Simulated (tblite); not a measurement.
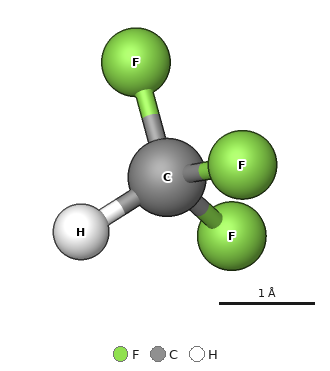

Fig. 1: The input geometry (ball-and-stick view, seen at an oblique angle).

Run report: CHF$_{3}$, frequency calculation

- system: CHF$_{3}$ (fluoroform), SMILES FC(F)F
- method: GFN2-xTB harmonic vibrations, gas phase (tblite 0.8.0)

**Output**
```
mode    cm-1     km/mol
  1     449.6     13.45
  2     450.4     13.43
  3     617.6     42.90
  4    1055.0    124.65
  5    1088.9    293.35
  6    1089.3    294.70
  7    1243.7     45.39
  8    1245.0     44.12
  9    2895.7     25.61
ZPE 60.622  H(298)-E 72.607  G(298)-E -5.415 kJ/mol  S 261.69 J/(mol K)
```

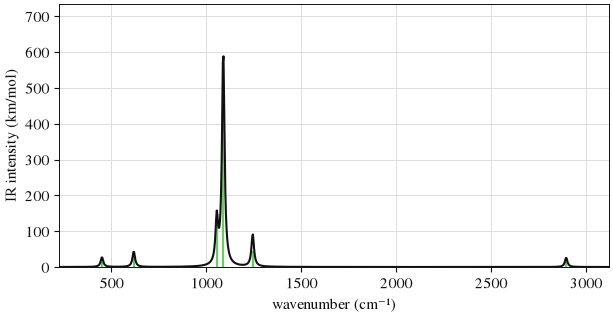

Fig. 2: Harmonic infrared spectrum, unscaled: sticks (degenerate modes added up, dark ones marked on the axis) with a Lorentzian envelope of 16 cm⁻¹ full width, scaled to the tallest stick. 9 modes from 450 to 2896 cm⁻¹, none imaginary. The strongest line is at 1089 cm⁻¹ (588 km/mol). All modes, in cm⁻¹ (km/mol): 450 (13.4), 450 (13.4), 618 (43), 1055 (125), 1089 (293), 1089 (295), 1244 (45), 1245 (44), 2896 (26).

This output came from the following input.

**The input**
```
{"job": {"kind": "ir", "xc": "GFN2-xTB", "basis": "xTB"}, "charge": 0, "multiplicity": 1}
F      1.099419    -0.606904    -0.382672
C      0.004435     0.006003     0.051416
F     -1.050994    -0.699763    -0.336710
F     -0.059662     1.204178    -0.517341
H      0.024045     0.102192     1.150937
```

The first line tells a small driver script what to run in tblite; the rest is the geometry in Å.

Command:
```bash
OMP_NUM_THREADS=1 python <driver script> task.json out
```

**Key numbers**

- outcome: converged
- total energy: −458.4097 eV
- zero-point energy: 14.4890 kcal/mol
- hardware: 1 CPU thread, shared host
- peak memory: 0.19 GiB

The GFN2-xTB harmonic vibrations run behind this (5 atoms in its input) needed 0.09 s on one thread of Arm Neoverse V1. The machine was shared with other jobs, which can slow a run.
